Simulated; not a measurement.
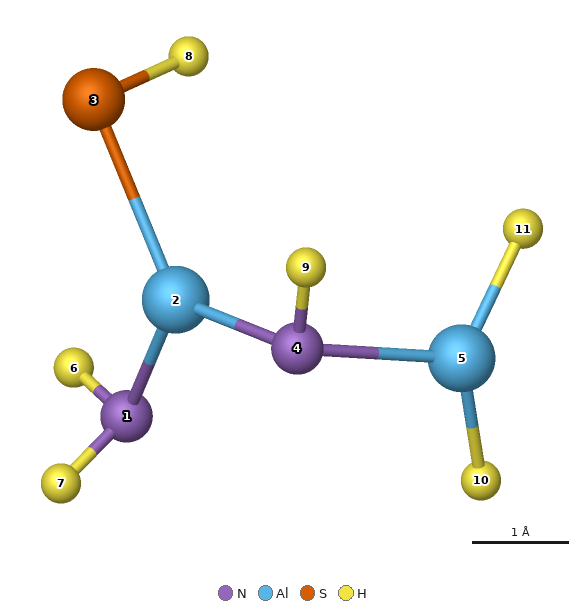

The input geometry (ball-and-stick view, seen at a tilt; atoms are numbered from 1 in the order of the input). Sticks mark near contacts.

## Run report: Al₂N₂H₆S, geometry relaxation

System: Al₂N₂H₆S.
Method: RKS PBE0-D4/cc-pVDZ.

It belongs to a series of runs on one base structure; here: end point B relaxed. Figures and captions count atoms from 1; the log counts them from 0 in places.

**The input**
```yaml
crystal:
  periodic: [false, false, false]
  atoms:
    - { symbol: "N", position_ang: [2.0451, 0.69, 0.4231] }
    - { symbol: Al, position_ang: [0.3058, 0.0625, 1.0066] }
    - { symbol: S, position_ang: [0.1907, -1.7794, 2.3035] }
    - { symbol: "N", position_ang: [-1.2345, 0.89, 0.3989] }
    - { symbol: Al, position_ang: [-1.4263, 0.492, -1.4831] }
    - { symbol: H, position_ang: [2.717, 0.02716, 0.71698] }
    - { symbol: H, position_ang: [2.22714, 1.57784, 1.02792] }
    - { symbol: H, position_ang: [0.2214, -2.6126, 1.1889] }
    - { symbol: H, position_ang: [-2.0887, 0.3788, 0.9008] }
    - { symbol: H, position_ang: [-0.4683, 1.3039, -2.4354] }
    - { symbol: H, position_ang: [-1.7359, -1.0052, -1.8882] }
basis:
  gaussian: { orbitals: cc-pVDZ }
hamiltonian:
  xc: pbe0
  dispersion: d4
relax:
  f_tol: 0.015
  max_steps: 40
```

Hardware: 2 threads of Arm Neoverse V2, 24 GiB of memory available, shared host.

Run as:
```bash
dft run input.yaml --threads 2 --pin off --max-ram 3072MiB --backend cpu --events-out ev --progress --plain --runs-dir out
```

**Log**
```
The last accepted step is kept in [file] (removed where the run ends without a failure and the disk answers)
Engine: dft, aarch64-unknown-linux-gnu
Functional definition: PBE0
  parameter a = 0.25
  parameter kappa = 0.804
  parameter beta = 0.06672455060314922
  exchange = (1 - a)*pbe_x(kappa = kappa, mu = beta*pi^2/3) + a*exact_x
  correlation = pbe_c(beta = beta)
1236 factors; integrals over basis functions are off by at most 2.7e-4 eV
mean field evaluation 1: about -27083.5615 eV, gradient 7.5e1 eV
mean field evaluation 2: about -27044.4942 eV, gradient 1.3e2 eV
mean field evaluation 4: about -27095.2506 eV, gradient 1.2e1 eV
mean field evaluation 8: about -27095.6114 eV, gradient 2.4e-1 eV
mean field evaluation 16: about -27095.6116 eV, gradient 1.8e-5 eV
mean field -27095.61161650 eV, -995.7453608412 hartree, gradient 1.8e-5 eV, S^2 0.000000; 0 other end points of the search recorded, 0 dependent functions left out
the calculation of the forces begins
reference -27095.61165563 eV, -995.7453622793 hartree; 31, 31 occupied and 81, 81 virtual orbitals, 1236 factors
relax step   1: F+E_penalty+E_count = -27095.83472832 eV  Δ(F+E_penalty+E_count) = +0.000e0 eV  max|allowed force component| = 2.754e0 eV/Å  Δτ_max = 0.0000 Å  (28 SCF iters, accepted)
these checks for a lower state are left out or cut short: starts, cluster_reference, orbital_swaps, neighbouring_geometries, increment
1236 factors; integrals over basis functions are off by at most 2.8e-4 eV
mean field -27096.27321010 eV, -995.7696739575 hartree, gradient 1.6e-5 eV, S^2 0.000000; 0 other end points of the search recorded, 0 dependent functions left out
[... from here on the field's lines of each further geometry are left out, up to the last ...]
relax step   2: F+E_penalty+E_count = -27096.50000149 eV  Δ(F+E_penalty+E_count) = -6.653e-1 eV  max|allowed force component| = 1.134e0 eV/Å  Δτ_max = 0.1908 Å  (30 SCF iters, accepted)
relax step   3: F+E_penalty+E_count = -27096.68997677 eV  Δ(F+E_penalty+E_count) = -1.900e-1 eV  max|allowed force component| = 6.229e-1 eV/Å  Δτ_max = 0.2000 Å  (29 SCF iters, accepted)
relax step   4: F+E_penalty+E_count = -27096.85106434 eV  Δ(F+E_penalty+E_count) = -1.611e-1 eV  max|allowed force component| = 1.107e0 eV/Å  Δτ_max = 0.1949 Å  (29 SCF iters, accepted)
relax step   5: F+E_penalty+E_count = -27096.97160291 eV  Δ(F+E_penalty+E_count) = -1.205e-1 eV  max|allowed force component| = 9.415e-1 eV/Å  Δτ_max = 0.2000 Å  (29 SCF iters, accepted)
relax step   6: F+E_penalty+E_count = -27097.08127284 eV  Δ(F+E_penalty+E_count) = -1.097e-1 eV  max|allowed force component| = 6.199e-1 eV/Å  Δτ_max = 0.1950 Å  (28 SCF iters, accepted)
relax step   7: F+E_penalty+E_count = -27097.16258310 eV  Δ(F+E_penalty+E_count) = -8.131e-2 eV  max|allowed force component| = 6.672e-1 eV/Å  Δτ_max = 0.1957 Å  (29 SCF iters, accepted)
relax step   8: F+E_penalty+E_count = -27097.23479476 eV  Δ(F+E_penalty+E_count) = -7.221e-2 eV  max|allowed force component| = 4.237e-1 eV/Å  Δτ_max = 0.2000 Å  (29 SCF iters, accepted)
relax step   9: F+E_penalty+E_count = -27097.29065843 eV  Δ(F+E_penalty+E_count) = -5.586e-2 eV  max|allowed force component| = 2.182e-1 eV/Å  Δτ_max = 0.2000 Å  (28 SCF iters, accepted)
relax step  10: F+E_penalty+E_count = -27097.32694590 eV  Δ(F+E_penalty+E_count) = -3.629e-2 eV  max|allowed force component| = 1.204e-1 eV/Å  Δτ_max = 0.2000 Å  (30 SCF iters, accepted)
relax step  11: F+E_penalty+E_count = -27097.32697908 eV  Δ(F+E_penalty+E_count) = -3.318e-5 eV  max|allowed force component| = 3.540e-1 eV/Å  Δτ_max = 0.1950 Å  (29 SCF iters, accepted)
relax step  12: F+E_penalty+E_count = -27097.36236390 eV  Δ(F+E_penalty+E_count) = -3.538e-2 eV  max|allowed force component| = 1.149e-1 eV/Å  Δτ_max = 0.2000 Å  (29 SCF iters, accepted)
relax step  13: F+E_penalty+E_count = -27097.36788210 eV  Δ(F+E_penalty+E_count) = -5.518e-3 eV  max|allowed force component| = 7.261e-2 eV/Å  Δτ_max = 0.1208 Å  (30 SCF iters, accepted)
relax step  14: F+E_penalty+E_count = -27097.36941338 eV  Δ(F+E_penalty+E_count) = -1.531e-3 eV  max|allowed force component| = 4.528e-2 eV/Å  Δτ_max = 0.0382 Å  (30 SCF iters, accepted)
relax step  15: F+E_penalty+E_count = -27097.37101454 eV  Δ(F+E_penalty+E_count) = -1.601e-3 eV  max|allowed force component| = 7.440e-2 eV/Å  Δτ_max = 0.0977 Å  (27 SCF iters, accepted)
relax step  16: F+E_penalty+E_count = -27097.37190233 eV  Δ(F+E_penalty+E_count) = -8.878e-4 eV  max|allowed force component| = 3.454e-2 eV/Å  Δτ_max = 0.0228 Å  (30 SCF iters, accepted)
relax step  17: F+E_penalty+E_count = -27097.37327152 eV  Δ(F+E_penalty+E_count) = -1.369e-3 eV  max|allowed force component| = 5.334e-2 eV/Å  Δτ_max = 0.1014 Å  (29 SCF iters, accepted)
relax step  18: F+E_penalty+E_count = -27097.37055894 eV  Δ(F+E_penalty+E_count) = +2.713e-3 eV  max|allowed force component| = 1.244e-1 eV/Å  Δτ_max = 0.0870 Å  (29 SCF iters, rejected (line search))
relax step  19: F+E_penalty+E_count = -27097.37373541 eV  Δ(F+E_penalty+E_count) = -4.639e-4 eV  max|allowed force component| = 4.492e-2 eV/Å  Δτ_max = 0.0425 Å  (30 SCF iters, accepted)
relax step  20: F+E_penalty+E_count = -27097.37404230 eV  Δ(F+E_penalty+E_count) = -3.069e-4 eV  max|allowed force component| = 4.326e-2 eV/Å  Δτ_max = 0.0271 Å  (29 SCF iters, accepted)
relax step  21: F+E_penalty+E_count = -27097.37423050 eV  Δ(F+E_penalty+E_count) = -1.882e-4 eV  max|allowed force component| = 6.336e-3 eV/Å  Δτ_max = 0.0267 Å  (25 SCF iters, accepted)
relax step  22: F+E_penalty+E_count = -27097.37434099 eV  Δ(F+E_penalty+E_count) = -1.105e-4 eV  max|allowed force component| = 1.365e-2 eV/Å  Δτ_max = 0.0171 Å  (23 SCF iters, accepted)
relax step  23: F+E_penalty+E_count = -27097.37439840 eV  Δ(F+E_penalty+E_count) = -5.741e-5 eV  max|allowed force component| = 1.649e-2 eV/Å  Δτ_max = 0.0190 Å  (24 SCF iters, accepted)
relax step  24: F+E_penalty+E_count = -27097.37444120 eV  Δ(F+E_penalty+E_count) = -4.281e-5 eV  max|allowed force component| = 1.299e-2 eV/Å  Δτ_max = 0.0188 Å  (24 SCF iters, accepted)
the calculation of the forces begins
reference -27097.14876780 eV, -995.8018501096 hartree; 31, 31 occupied and 81, 81 virtual orbitals, 1236 factors
relax step  25: F+E_penalty+E_count = -27097.37447126 eV  Δ(F+E_penalty+E_count) = -3.006e-5 eV  max|allowed force component| = 6.484e-3 eV/Å  Δτ_max = 0.0162 Å  (24 SCF iters, accepted)
1236 factors; integrals over basis functions are off by at most 3.4e-4 eV
mean field evaluation 192: about -27097.1487 eV, gradient 1.7e-2 eV
```

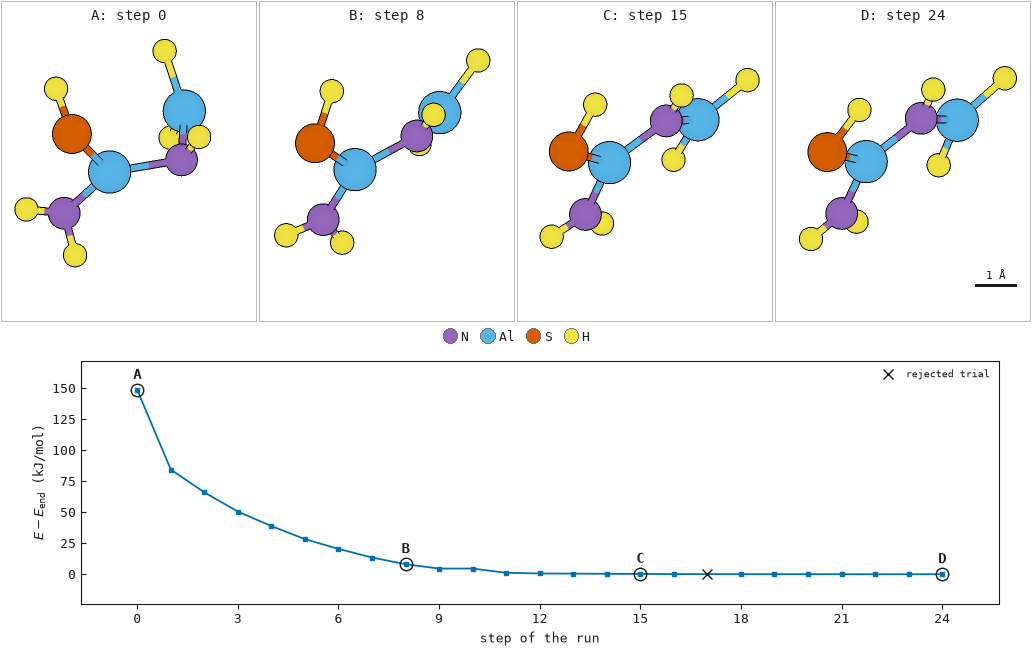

Frames of the relaxation (ball-and-stick view, seen at a tilt) above the curves, on which the letters mark them (the first geometry is step 0 here and step 1 in the log).

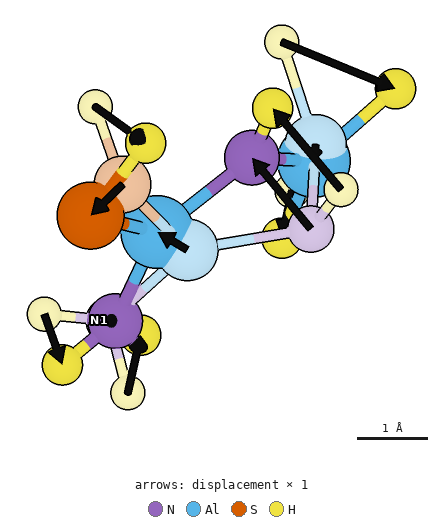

Start (faint) and end (solid) with the displacements as black arrows, at true length (ball-and-stick view, seen at a tilt). The two geometries are laid on each other by the best rigid fit. Over 24 geometry steps the energy falls by 148.6 kJ/mol. Largest force component: 2.8 eV/Å at the start, 0.0065 eV/Å at the end. The line search rejected the trial step at point 17 (counted from 0) and went back. The largest move after the best rigid fit is that of H11, 1.88 Å. Largest moves by element: H 1.88 Å, N 1.33 Å, S 0.67 Å, Al 0.50 Å. Among the contacts that change: N1–Al2 1.939 → 1.777 Å, N4–Al5 1.933 → 1.804 Å, N4–H9 1.115 → 1.020 Å, N1–H7 1.090 → 1.014 Å. Among the angles that change: Al2–N1–H7 104.3° → 124.7°, Al2–N4–Al5 108.1° → 127.5°, Al2–N1–H6 107.7° → 124.9°. (Atoms are counted from 1 in the order of the input.)

```
mean field -27097.14873016 eV, -995.8018487264 hartree, gradient 2.3e-5 eV, S^2 0.000000; 1 other end points of the search recorded, 0 dependent functions left out
the calculation of the forces begins
reference -27097.14876780 eV, -995.8018501096 hartree; 31, 31 occupied and 81, 81 virtual orbitals, 1236 factors
Total energy: -27097.37450890 eV, -995.8101459418 hartree
Atom 0 at     1.909165     0.711216     0.602366 Å, force     0.001141    -0.002197     0.004878 eV/Å
Atom 1 at     0.551565    -0.378873     0.959699 Å, force    -0.001310     0.000694    -0.003972 eV/Å
Atom 2 at     0.754998    -1.753343     2.675833 Å, force    -0.006109    -0.003136    -0.000653 eV/Å
Atom 3 at    -0.943288    -0.351128    -0.061599 Å, force    -0.004184    -0.003344     0.000622 eV/Å
Atom 4 at    -1.276575     0.693290    -1.494644 Å, force     0.001360     0.000585     0.002010 eV/Å
Atom 5 at     2.775907     0.747470     1.125685 Å, force     0.000165     0.002526    -0.001309 eV/Å
Atom 6 at     1.923853     1.385219    -0.154851 Å, force    -0.000568    -0.000321    -0.001943 eV/Å
Atom 7 at    -0.468814    -2.303785     2.483060 Å, force     0.006484     0.002546     0.001459 eV/Å
Atom 8 at    -1.682987    -1.001567     0.202201 Å, force     0.002829     0.003225    -0.000919 eV/Å
Atom 9 at    -0.125481     1.714257    -1.913298 Å, force     0.000064    -0.000537     0.000163 eV/Å
Atom 10 at    -2.664902     0.562244    -2.264452 Å, force     0.000127    -0.000042    -0.000335 eV/Å
Dipole moment:    -0.111427     0.067948    -0.153117 e Å
```

**Trajectory as extended XYZ (Å, eV, eV/Å), 10 of the 25 frames kept, from step=1 to step=25**
```
11
Properties=species:S:1:pos:R:3:forces:R:3 step=1 energy=-27095.83473
N     2.0451    0.6900    0.4231   -2.7538   2.3462   1.4338
Al    0.3058    0.0625    1.0066    1.0241   0.5463  -0.4596
S     0.1907   -1.7794    2.3035    0.0163  -0.2859  -0.7051
N    -1.2345    0.8900    0.3989   -1.9293  -1.8966  -0.1553
Al   -1.4263    0.4920   -1.4831    1.2789   0.0772   1.5471
H     2.7170    0.0272    0.7170    1.2725  -1.0177   0.5775
H     2.2271    1.5778    1.0279   -0.1654  -1.7552  -1.4410
H     0.2214   -2.6126    1.1889   -0.0517   0.5277   0.6165
H    -2.0887    0.3788    0.9008    2.1904   1.1573  -1.0781
H    -0.4683    1.3039   -2.4354   -0.2248   0.4002  -0.2322
H    -1.7359   -1.0052   -1.8882   -0.6571  -0.0996  -0.1035
11
Properties=species:S:1:pos:R:3:forces:R:3 step=4 energy=-27096.85106
N     1.9834    0.6099    0.5573    0.6043   1.1009   0.6370
Al    0.3904    0.0361    1.1496   -0.3347  -0.1388  -0.2058
S     0.2510   -1.7675    2.4406    0.0347  -0.2379  -0.3431
N    -1.1281    0.6071    0.3281    0.3174  -0.1206  -0.0495
Al   -1.2511    0.4560   -1.4861   -0.1419  -0.0727  -0.0501
H     2.7850    0.1276    0.9860   -0.2400   0.2522  -0.2177
H     2.1728    1.6371    0.6362   -0.1344  -1.1071  -0.3461
H     0.1046   -2.4937    1.2782   -0.0228   0.1845   0.4528
H    -1.9025    0.1016    0.7633   -0.1589  -0.0685   0.0956
H    -0.5033    1.4714   -2.4503    0.0727   0.0129   0.0175
H    -2.1486   -0.7606   -2.0429    0.0035   0.1951   0.0094
11
Properties=species:S:1:pos:R:3:forces:R:3 step=6 energy=-27097.08127
N     2.0471    0.6995    0.6784    0.3576   0.4814   0.2842
Al    0.4904   -0.0683    1.0908   -0.1776  -0.0154  -0.0391
S     0.3812   -1.8125    2.4617   -0.1653  -0.4351  -0.5980
N    -1.0414    0.4261    0.2575    0.0001  -0.1538  -0.1555
Al   -1.3028    0.4643   -1.5443   -0.1104  -0.0713   0.0234
H     2.9147    0.3433    1.0829   -0.1895   0.0433  -0.0988
H     2.1510    1.7132    0.5527   -0.1075  -0.4690  -0.1076
H    -0.1912   -2.5901    1.4607    0.2511   0.4673   0.6199
H    -1.8323   -0.0462    0.7082    0.0400  -0.0158   0.0233
H    -0.4323    1.4261   -2.4662    0.0432  -0.0364   0.0223
H    -2.4309   -0.5304   -2.1223    0.0582   0.2049   0.0260
11
Properties=species:S:1:pos:R:3:forces:R:3 step=9 energy=-27097.29066
N     2.0127    0.7583    0.7392   -0.0415   0.1786   0.0465
Al    0.5225   -0.1635    1.0635    0.0809   0.0119  -0.0343
S     0.5811   -1.8258    2.5237   -0.0996  -0.1174  -0.1786
N    -1.0200    0.1263    0.1632   -0.0141  -0.0791  -0.0296
Al   -1.3189    0.5134   -1.5762   -0.0443  -0.0275  -0.0745
H     2.9078    0.5247    1.1586   -0.0576   0.0321  -0.0438
H     2.0497    1.6883    0.3250   -0.0008  -0.2182   0.0472
H    -0.2809   -2.5589    1.7572    0.1269   0.1327   0.2007
H    -1.8135   -0.3418    0.6062   -0.0087  -0.0001   0.0136
H    -0.1969    1.3156   -2.3775   -0.0281  -0.0272   0.0195
H    -2.6901   -0.0117   -2.2229    0.0869   0.1143   0.0332
11
Properties=species:S:1:pos:R:3:forces:R:3 step=12 energy=-27097.36236
N     1.8985    0.7710    0.6708    0.1126   0.0175   0.0757
Al    0.5296   -0.3148    0.9953    0.0881   0.0118   0.1148
S     0.7527   -1.8124    2.6018   -0.0226  -0.0435  -0.0018
N    -1.0042   -0.1838    0.0561   -0.0245   0.0016  -0.1149
Al   -1.2555    0.5995   -1.5479   -0.0264   0.0455  -0.0644
H     2.7964    0.7208    1.1430   -0.0872  -0.0177  -0.0681
H     1.8770    1.5690    0.0459   -0.0118  -0.0124  -0.0149
H    -0.3323   -2.5211    2.1968    0.0407   0.0401   0.0194
H    -1.8088   -0.6737    0.4433   -0.0474  -0.0295   0.0214
H    -0.0122    1.3496   -2.2077    0.0062  -0.0077   0.0419
H    -2.6877    0.5209   -2.2375   -0.0276  -0.0057  -0.0092
11
Properties=species:S:1:pos:R:3:forces:R:3 step=14 energy=-27097.36941
N     1.8759    0.7785    0.6650   -0.0453  -0.0235  -0.0040
Al    0.5216   -0.3234    0.9988   -0.0370   0.0029  -0.0197
S     0.7608   -1.7798    2.6398    0.0192   0.0004   0.0212
N    -1.0047   -0.2417    0.0257    0.0348   0.0117   0.0040
Al   -1.2534    0.6280   -1.5356   -0.0163  -0.0145   0.0269
H     2.7938    0.6985    1.0850    0.0342   0.0209   0.0006
H     1.8608    1.5203   -0.0258    0.0179  -0.0040   0.0023
H    -0.3355   -2.4880    2.2760   -0.0168  -0.0033  -0.0033
H    -1.8014   -0.7618    0.3917   -0.0041  -0.0165  -0.0050
H    -0.0023    1.4440   -2.0857    0.0151   0.0242  -0.0223
H    -2.6621    0.5505   -2.2749   -0.0017   0.0019  -0.0008
11
Properties=species:S:1:pos:R:3:forces:R:3 step=17 energy=-27097.37327
N     1.8893    0.7402    0.6290    0.0515  -0.0184   0.0270
Al    0.5402   -0.3640    0.9749    0.0040   0.0060   0.0386
S     0.7509   -1.7495    2.6825   -0.0447  -0.0207  -0.0290
N    -0.9634   -0.3197   -0.0323   -0.0130  -0.0213  -0.0082
Al   -1.2610    0.6678   -1.5130    0.0196   0.0533   0.0003
H     2.7866    0.7333    1.1016   -0.0521  -0.0070  -0.0160
H     1.8866    1.4313   -0.1121    0.0022   0.0229  -0.0260
H    -0.4115   -2.3925    2.4035    0.0412   0.0218   0.0148
H    -1.7311   -0.9177    0.2741    0.0205   0.0149  -0.0130
H    -0.0662    1.6165   -1.9913   -0.0351  -0.0409   0.0158
H    -2.6669    0.5794   -2.2567    0.0058  -0.0106  -0.0044
11
Properties=species:S:1:pos:R:3:forces:R:3 step=20 energy=-27097.37404
N     1.9015    0.7272    0.6182    0.0185   0.0101  -0.0034
Al    0.5465   -0.3683    0.9697    0.0044   0.0028   0.0015
S     0.7520   -1.7541    2.6771   -0.0433  -0.0181  -0.0152
N    -0.9517   -0.3311   -0.0461   -0.0219  -0.0028   0.0044
Al   -1.2733    0.6862   -1.5017    0.0238  -0.0263  -0.0099
H     2.7835    0.7395    1.1173   -0.0206   0.0004  -0.0096
H     1.9088    1.4111   -0.1308    0.0012  -0.0133   0.0124
H    -0.4426   -2.3520    2.4367    0.0425   0.0210   0.0111
H    -1.7060   -0.9552    0.2406    0.0107   0.0108  -0.0054
H    -0.0955    1.6586   -1.9625   -0.0154   0.0046   0.0088
H    -2.6697    0.5631   -2.2586    0.0001   0.0109   0.0051
11
Properties=species:S:1:pos:R:3:forces:R:3 step=22 energy=-27097.37434
N     1.9059    0.7185    0.6100    0.0092   0.0037   0.0037
Al    0.5475   -0.3708    0.9669   -0.0024   0.0029  -0.0009
S     0.7512   -1.7506    2.6787   -0.0119  -0.0091  -0.0020
N    -0.9508   -0.3353   -0.0490   -0.0072  -0.0046  -0.0017
Al   -1.2732    0.6865   -1.5009    0.0021  -0.0028   0.0036
H     2.7804    0.7426    1.1214   -0.0087  -0.0015  -0.0062
H     1.9160    1.3998   -0.1409   -0.0008  -0.0025   0.0025
H    -0.4480   -2.3408    2.4497    0.0136   0.0094   0.0036
H    -1.7007   -0.9671    0.2311    0.0066   0.0043  -0.0047
H    -0.1093    1.6833   -1.9424   -0.0013  -0.0018   0.0015
H    -2.6654    0.5590   -2.2645    0.0008   0.0018   0.0005
11
Properties=species:S:1:pos:R:3:forces:R:3 step=25 energy=-27097.37447
N     1.9092    0.7112    0.6024    0.0011  -0.0022   0.0049
Al    0.5516   -0.3789    0.9597   -0.0013   0.0007  -0.0040
S     0.7550   -1.7533    2.6758   -0.0061  -0.0031  -0.0007
N    -0.9433   -0.3511   -0.0616   -0.0042  -0.0033   0.0006
Al   -1.2766    0.6933   -1.4946    0.0014   0.0006   0.0020
H     2.7759    0.7475    1.1257    0.0002   0.0025  -0.0013
H     1.9239    1.3852   -0.1549   -0.0006  -0.0003  -0.0019
H    -0.4688   -2.3038    2.4831    0.0065   0.0025   0.0015
H    -1.6830   -1.0016    0.2022    0.0028   0.0032  -0.0009
H    -0.1255    1.7143   -1.9133    0.0001  -0.0005   0.0002
H    -2.6649    0.5622   -2.2645    0.0001   0.0000  -0.0003
```

**Summary**

```csv
quantity,value
outcome,converged
total energy,−27097.3745 eV
mean-field energy,−27097.1488 eV
largest force (length of the vector) at the end,0.007 eV/Å
wall time,1.7 min (CPU time 3.2 min)
peak memory,0.27 GiB
```
